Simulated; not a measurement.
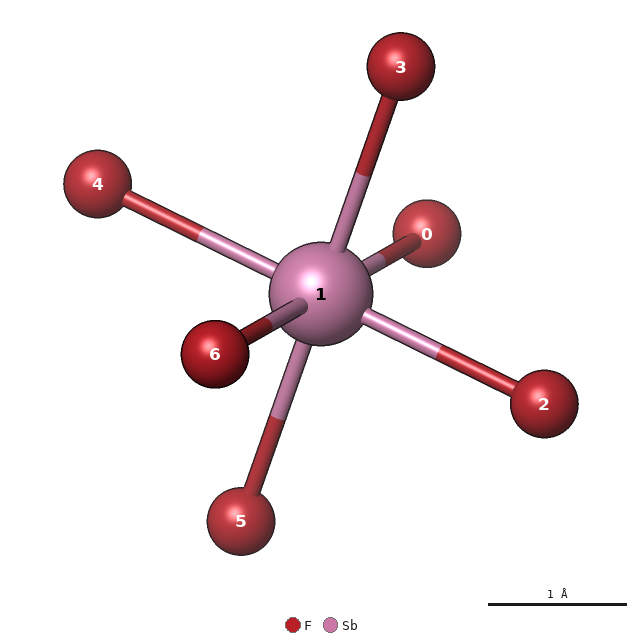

The structure as it stands in the input. Atoms are numbered from 0, in the order of the input.

Input:

```yaml
crystal:
  periodic: [false, false, false]
  atoms:
    - {symbol: F, position_ang: [-1.722073, -0.350889, 0.709785]}
    - {symbol: Sb, position_ang: [0.000005, 0.000005, 0.000013]}
    - {symbol: F, position_ang: [0.727635, -1.369616, 1.089554]}
    - {symbol: F, position_ang: [-0.311414, -1.262369, -1.379055]}
    - {symbol: F, position_ang: [-0.727609, 1.369709, -1.089434]}
    - {symbol: F, position_ang: [0.311345, 1.262559, 1.378964]}
    - {symbol: F, position_ang: [1.722101, 0.350600, -0.709826]}
basis:
  gaussian: {orbitals: def2-SVP}
total_charge: -1
hamiltonian: {xc: {name: revPBE}, dispersion: d3bjatm}
md: {timestep: 0.5 fs, n_steps: 50, ensemble: nvt_langevin, temperature: 700, initial_velocities: maxwell_boltzmann, friction: 0.01, seed: 333}
```

Command:

```sh
dft run in.yaml --threads 4 --pin off --events-out ev --progress --plain --max-ram 11315MiB
```

What the program printed (its end):

```
mean field -22826.38418991 eV, -838.8541467004 hartree, gradient 6.0e-5 eV, S^2 0.000000; 0 other end points of the search recorded, 0 dependent functions left out
the calculation of the forces begins
reference -22826.38422745 eV, -838.8541480797 hartree; 39, 39 occupied and 71, 71 virtual orbitals, 1204 factors
md step    48: t =    24.00 fs  T =   229.3 K  F+E_penalty+E_count = -22826.69357766 eV  E_kin = 0.207433 eV  (29 SCF iters)
these checks for a lower state are left out or cut short: starts, cluster_reference, orbital_swaps, neighbouring_geometries, increment
1204 factors; their error is unknown
mean field -22826.37844812 eV, -838.8539356936 hartree, gradient 6.0e-5 eV, S^2 0.000000; 0 other end points of the search recorded, 0 dependent functions left out
the calculation of the forces begins
reference -22826.37848564 eV, -838.8539370722 hartree; 39, 39 occupied and 71, 71 virtual orbitals, 1204 factors
md step    49: t =    24.50 fs  T =   199.8 K  F+E_penalty+E_count = -22826.68773286 eV  E_kin = 0.180786 eV  (29 SCF iters)
these checks for a lower state are left out or cut short: starts, cluster_reference, orbital_swaps, neighbouring_geometries, increment
1204 factors; their error is unknown
mean field -22826.37440672 eV, -838.8537871745 hartree, gradient 2.2e-5 eV, S^2 0.000000; 0 other end points of the search recorded, 0 dependent functions left out
the calculation of the forces begins
reference -22826.37444422 eV, -838.8537885527 hartree; 39, 39 occupied and 71, 71 virtual orbitals, 1204 factors
1204 factors; their error is unknown
mean field -22826.37440672 eV, -838.8537871745 hartree, gradient 2.2e-5 eV, S^2 0.000000; 1 other end points of the search recorded, 0 dependent functions left out
the calculation of the forces begins
reference -22826.37444422 eV, -838.8537885527 hartree; 39, 39 occupied and 71, 71 virtual orbitals, 1204 factors
md step    50: t =    25.00 fs  T =   179.7 K  F+E_penalty+E_count = -22826.68361905 eV  E_kin = 0.162618 eV  (29 SCF iters)
Total energy: -22826.68365655 eV, -838.8651518963 hartree
Atom 0 at    -1.888106    -0.429324     0.722663 Å, force     1.828107     0.773585    -0.485073 eV/Å
Atom 1 at     0.031157     0.020936     0.010497 Å, force    -1.104044    -1.249670    -0.025067 eV/Å
Atom 2 at     0.726913    -1.464131     1.260661 Å, force    -0.309185     1.433392    -0.933585 eV/Å
Atom 3 at    -0.350289    -1.408682    -1.330989 Å, force     0.362649     0.430840     0.421867 eV/Å
Atom 4 at    -0.730441     1.292492    -1.365945 Å, force     0.409154    -0.408962     1.105808 eV/Å
Atom 5 at     0.307046     1.431183     1.432523 Å, force    -0.123471    -0.809273    -0.965661 eV/Å
Atom 6 at     1.841721     0.335956    -0.853091 Å, force    -1.063210    -0.169912     0.881712 eV/Å
Dipole moment:     0.120170     0.146765     0.056002 e Å
```

Self-consistency was reached.

Time and hardware: the run behind this (7 atoms in its input) needed 54 s (wall time) on 4 threads of Arm Neoverse V2. The host was shared with other jobs. The program was a development build.
